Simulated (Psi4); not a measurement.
**Single-point calculation, with input and output: SnH2O2 (part 1 of 2)**

SnH2O2, computed with r2SCAN/def2-SVP, UKS, dispersion D4, core potentials def2 (Psi4 1.11).

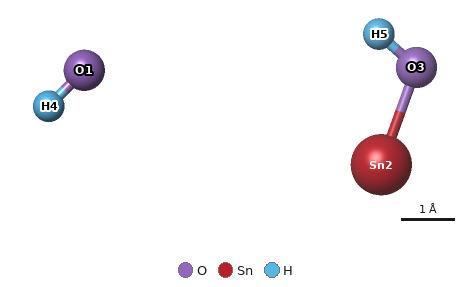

Fig. 1: The input geometry (ball-and-stick view, seen on its broad side; atoms are numbered from 1 in the order of the input). Sticks mark near contacts. Bond lengths as drawn: H–O 0.96 Å and O–Sn 1.97 Å.

The input (calc.inp):
```
memory 1.6 GB

molecule {
  O     -2.645503     2.421204    -3.443206
  Sn    -0.153700    -0.943900     0.800900
  O      1.561800     0.002900     0.636100
  H     -3.562403     2.237804    -3.660806
  H      1.527200     0.695100    -0.033300
  units angstrom
  symmetry c1
}

set globals {
  basis def2-SVP
  reference uks
  guess_mix true
  d_convergence 1e-06
  maxiter 150
  orbital_optimizer_package ooo
}

set reference uhf
set stability_analysis follow
set max_attempts 5
energy('scf')
set reference uks
set stability_analysis none
set guess read
set guess_mix false

energy('r2scan-d4')
```

Run as:
```bash
psi4 -i calc.inp -o calc.out -n 1
```

What the program printed:
```
Psi4 1.11 release

   => Loading Basis Set <=

    Name: DEF2-SVP
    Role: ORBITAL
    Keyword: BASIS

    !!!  WARNING: ECP capability is in beta. Please check occupations closely.  !!!

         ---------------------------------------------------------
                                   SCF
                              UHF Reference
                        1 Threads,   1525 MiB Core
         ---------------------------------------------------------

  ==> Geometry <==

    Molecular point group: c1
    Full point group: C1

    Geometry (in Angstrom), charge = 0, multiplicity = 1:

       Center              X                  Y                   Z               Mass
    ------------   -----------------  -----------------  -----------------  -----------------
         O           -2.399811338296     2.885420581706    -3.751229873151    15.994914619570
         SN           0.091991661704    -0.479683418294     0.492876126849   119.902201630000
         O            1.807491661704     0.467116581706     0.328076126849    15.994914619570
         H           -3.316711338296     2.702020581706    -3.968829873151     1.007825032230
         H            1.772891661704     1.159316581706    -0.341323873151     1.007825032230

  Running in c1 symmetry.

  Rotational constants: A =      0.28333  B =      0.03093  C =      0.02789 [cm^-1]
  Rotational constants: A =   8493.87124  B =    927.26862  C =    836.00290 [MHz]
  Nuclear repulsion =   85.038646162468197

  Charge       = 0
  Multiplicity = 1
  Electrons    = 40
  Nalpha       = 20
  Nbeta        = 20

  ==> Algorithm <==

  SCF Algorithm Type is DF.
  DIIS enabled.
  MOM disabled.
  Fractional occupation disabled.
  Guess Type is SAD.
  Energy threshold   = 1.00e-06
  Density threshold  = 1.00e-06
  Integral threshold = 1.00e-12

  ==> Primary Basis <==

  Basis Set: DEF2-SVP
    Blend: DEF2-SVP
    Number of shells: 28
    Number of basis functions: 64
    Number of Cartesian functions: 68
    Spherical Harmonics?: true
    Max angular momentum: 2

  Core potential: DEF2-SVP
    Number of shells: 4
    Number of ECP primitives: 18
    Number of ECP core electrons: 28
    Max angular momentum: 3

   => Loading Basis Set <=

    Name: (DEF2-SVP AUX)
    Role: JKFIT
    Keyword: DF_BASIS_SCF

  ==> Integral Setup <==

  DFHelper Memory: AOs need 0.012 GiB; user supplied 1.118 GiB.
  SCF_SUBTYPE=INCORE selected. In-core MEM_DF algorithm will be used.
  Using in-core AOs.

  ==> MemDFJK: Density-Fitted J/K Matrices <==

    J tasked:                   Yes
    K tasked:                   Yes
    wK tasked:                   No
    Memory [MiB]:              1144
    Algorithm:                 Core
    Schwarz Cutoff:           1E-12
    Mask sparsity (%):      23.2422
    Fitting Condition:        1E-10

   => Auxiliary Basis Set <=

  Basis Set: (DEF2-SVP AUX)
    Blend: DEF2-UNIVERSAL-JKFIT
    Number of shells: 108
    Number of basis functions: 408
    Number of Cartesian functions: 535
    Spherical Harmonics?: true
    Max angular momentum: 5

  Minimum eigenvalue in the overlap matrix is 3.8051985681E-02.
  Reciprocal condition number of the overlap matrix is 9.9403295114E-03.
    Using symmetric orthogonalization.

  ==> Pre-Iterations <==

  SCF Guess: Superposition of Atomic Densities via on-the-fly atomic UHF (no occupation information).

   -------------------------
    Irrep   Nso     Nmo
   -------------------------
     A         64      64
   -------------------------
    Total      64      64
   -------------------------

  ==> Iterations <==

                           Total Energy        Delta E     RMS |[F,P]|

    Note: OpenOrbitalOptimizer not compatible with at least one of the following. Falling back to orbital_optimizer_package=internal
          reference='UHF', soscf=0, mom=False, frac=False, efp=False,
          pcm=0, ddx=0, pe=0, autograc=False, level_shift=False,
          guess_mix=1
   @DF-UHF iter SAD:  -361.28939305573937   -3.61289e+02   0.00000e+00
  Mixing beta HOMO/LUMO orbitals (20,21)
   @DF-UHF iter   1:  -363.58443986239695   -2.29505e+00   1.26226e-02 ADIIS/DIIS
   @DF-UHF iter   2:  -356.45990277618580    7.12454e+00   4.22565e-02 ADIIS/DIIS
   @DF-UHF iter   3:  -289.38271709297993    6.70772e+01   6.31260e-02 ADIIS/DIIS
   @DF-UHF iter   4:  -362.45691078820744   -7.30742e+01   2.86473e-02 ADIIS/DIIS
   @DF-UHF iter   5:  -359.42041193775543    3.03650e+00   2.42127e-02 ADIIS/DIIS
   @DF-UHF iter   6:  -363.77673936717565   -4.35633e+00   6.58879e-03 ADIIS/DIIS
   @DF-UHF iter   7:  -363.82909461442705   -5.23552e-02   3.89286e-03 ADIIS/DIIS
   @DF-UHF iter   8:  -363.84936066329476   -2.02660e-02   2.35071e-03 ADIIS/DIIS
   @DF-UHF iter   9:  -363.85886426824544   -9.50360e-03   1.05654e-03 ADIIS/DIIS
   @DF-UHF iter  10:  -363.86377588746842   -4.91162e-03   2.93259e-03 ADIIS/DIIS
   @DF-UHF iter  11:  -363.86800289288061   -4.22701e-03   2.52499e-03 ADIIS/DIIS
   @DF-UHF iter  12:  -363.87252542091170   -4.52253e-03   2.02925e-03 ADIIS/DIIS
   @DF-UHF iter  13:  -363.87273865611030   -2.13235e-04   2.09507e-03 ADIIS/DIIS
   @DF-UHF iter  14:  -363.87114653252002    1.59212e-03   2.16582e-03 ADIIS/DIIS
   @DF-UHF iter  15:  -363.87111509607831    3.14364e-05   2.17151e-03 ADIIS/DIIS
   @DF-UHF iter  16:  -363.87950884404307   -8.39375e-03   6.16571e-04 ADIIS/DIIS
   @DF-UHF iter  17:  -363.88020789493834   -6.99051e-04   1.85702e-04 ADIIS/DIIS
   @DF-UHF iter  18:  -363.88027539833104   -6.75034e-05   5.07318e-06 DIIS
   @DF-UHF iter  19:  -363.88027552455605   -1.26225e-07   4.54549e-06 DIIS
   @DF-UHF iter  20:  -363.88027559964132   -7.50853e-08   9.97375e-07 DIIS
  Energy and wave function converged.

    Negative totally symmetric eigenvalue detected: -0.285622
    Wavefunction unstable!
    Lowest UHF->UHF stability eigenvalues:
       A -0.285622

    Rotating orbitals by 0.5 * pi / 2 radians along unstable eigenvector.
    Running SCF again with the rotated orbitals.
    Note: OpenOrbitalOptimizer not compatible with at least one of the following. Falling back to orbital_optimizer_package=internal
          reference='UHF', soscf=0, mom=False, frac=False, efp=False,
          pcm=0, ddx=0, pe=0, autograc=False, level_shift=False,
          guess_mix=1
   @DF-UHF iter  21:  -363.76642704997789   -3.63766e+02   7.97751e-03 ADIIS/DIIS
   @DF-UHF iter  22:  -364.01686149302776   -2.50434e-01   4.56820e-03 ADIIS/DIIS
   @DF-UHF iter  23:  -364.05597743576845   -3.91159e-02   4.29828e-04 ADIIS/DIIS
   @DF-UHF iter  24:  -364.05716441462766   -1.18698e-03   1.24764e-04 ADIIS/DIIS
   @DF-UHF iter  25:  -364.05725865055445   -9.42359e-05   4.69180e-05 DIIS
   @DF-UHF iter  26:  -364.05727737213510   -1.87216e-05   2.23904e-05 DIIS
   @DF-UHF iter  27:  -364.05728298199057   -5.60986e-06   1.11535e-05 DIIS
   @DF-UHF iter  28:  -364.05728413746874   -1.15548e-06   7.03577e-06 DIIS
   @DF-UHF iter  29:  -364.05728477520813   -6.37739e-07   3.51051e-06 DIIS
   @DF-UHF iter  30:  -364.05728497810668   -2.02899e-07   1.38253e-06 DIIS
   @DF-UHF iter  31:  -364.05728500301745   -2.49108e-08   6.84417e-07 DIIS
    Wavefunction stable under totally symmetric rotations.
    Lowest totally symmetric eigenvalue: 0.000053
    Lowest UHF->UHF stability eigenvalues:
       A 0.000053

    Stability analysis over.

  ==> Post-Iterations <==

   @Spin Contamination Metric:   1.017920738E+00
   @S^2 Expected:                0.000000000E+00
   @S^2 Observed:                1.017920738E+00
   @S   Expected:                0.000000000E+00
   @S   Observed:                0.000000000E+00

    Orbital Energies [Eh]
    ---------------------

    Alpha Occupied:

       1A    -20.582643     2A    -20.521728     3A     -5.862315
       4A     -4.053058     5A     -4.049396     6A     -4.044817
       7A     -1.340437     8A     -1.316647     9A     -1.316165
      10A     -1.316131    11A     -1.308092    12A     -1.233833
      13A     -1.206794    14A     -0.655908    15A     -0.630638
      16A     -0.557102    17A     -0.507890    18A     -0.468586
      19A     -0.418565    20A     -0.249029

    Alpha Virtual:

      21A      0.013583    22A      0.107846    23A      0.130961
      24A      0.188907    25A      0.240648    26A      0.286669
      27A      0.356110    28A      0.372126    29A      0.449829
      30A      0.478909    31A      0.482106    32A      0.523851
      33A      0.558295    34A      0.733483    35A      0.820226
      36A      0.912466    37A      1.154707    38A      1.186369
      39A      1.295207    40A      1.303493    41A      1.308766
      42A      1.312868    43A      1.381043    44A      1.576766
      45A      1.659555    46A      1.672558    47A      1.733448
      48A      1.901972    49A      2.538379    50A      2.582929
      51A      3.022737    52A      3.024416    53A      3.048585
      54A      3.140558    55A      3.337099    56A      3.361047
      57A      3.368341    58A      3.370143    59A      4.082385
      60A      4.135758    61A     14.933823    62A     14.956987
      63A     15.521005    64A     52.286200

    Beta Occupied:

       1A    -20.623714     2A    -20.520498     3A     -5.858688
       4A     -4.053295     5A     -4.045290     6A     -4.038048
       7A     -1.360450     8A     -1.339270     9A     -1.316117
      10A     -1.311251    11A     -1.310236    12A     -1.302938
      13A     -1.229622    14A     -0.675192    15A     -0.648004
      16A     -0.639686    17A     -0.554223    18A     -0.526195
      19A     -0.470661    20A     -0.382467

    Beta Virtual:

      21A      0.027181    22A      0.058504    23A      0.123773
      24A      0.178428    25A      0.245615    26A      0.301062
      27A      0.378439    28A      0.411643    29A      0.457176
      30A      0.532640    31A      0.535070    32A      0.561563
      33A      0.571238    34A      0.748954    35A      0.807976
      36A      0.918054    37A      1.100856    38A      1.122572
      39A      1.162266    40A      1.262458    41A      1.312219
      42A      1.313636    43A      1.386594    44A      1.579361
      45A      1.639833    46A      1.662021    47A      1.734439
      48A      1.905336    49A      2.512812    50A      2.584753
      51A      2.900923    52A      2.902524    53A      3.049523
      54A      3.142214    55A      3.260509    56A      3.320925
      57A      3.371010    58A      3.371533    59A      4.050330
      60A      4.138135    61A     14.935012    62A     14.972515
      63A     15.522313    64A     52.287381

    Final Occupation by Irrep:
              A
    DOCC [    20 ]
    SOCC [     0 ]
    NA   [    20 ]
    NB   [    20 ]

  @DF-UHF Final Energy:  -364.05728500301745

   => Energetics <=

    Nuclear Repulsion Energy =             85.0386461624681971
    One-Electron Energy =                -754.3461847903822672
    Two-Electron Energy =                 305.2502536248965725
    Total Energy =                       -364.0572850030174550

  UHF NO Occupations:
  HONO-2 :   18  A 1.9983261
  HONO-1 :   19  A 1.9936443
  HONO-0 :   20  A 1.0066152
  LUNO+0 :   21  A 0.9933848
  LUNO+1 :   22  A 0.0063557
  LUNO+2 :   23  A 0.0016739
  LUNO+3 :   24  A 0.0004977

Computation Completed

Properties will be evaluated at   0.000000,   0.000000,   0.000000 [a0]

Properties computed using the SCF density matrix

 Multipole Moments:

 ------------------------------------------------------------------------------------
     Multipole            Electronic (a.u.)      Nuclear  (a.u.)        Total (a.u.)
 ------------------------------------------------------------------------------------

 L = 1.  Multiply by 2.5417464519 to convert [e a0] to [Debye]
 Dipole X            :          6.7077260           -8.0475131           -1.3397871
 Dipole Y            :        -38.0819587           38.0375399           -0.0444188
 Dipole Z            :         38.8757467          -39.4047750           -0.5290283
 Magnitude           :                                                    1.4411361

 ------------------------------------------------------------------------------------

	total time  =          4 seconds =       0.07 minutes

   => Loading Basis Set <=

    Name: DEF2-SVP
    Role: ORBITAL
    Keyword: BASIS

    !!!  WARNING: ECP capability is in beta. Please check occupations closely.  !!!

   => R2SCAN-D4(BJ,EEQ)ATM: Empirical Dispersion <=
```

The Psi4 run behind this (5 atoms in its input) took 2.8 min of wall time on one thread of Intel Xeon at 2.5 GHz (Skylake/Cascade Lake). The host was shared with other jobs.
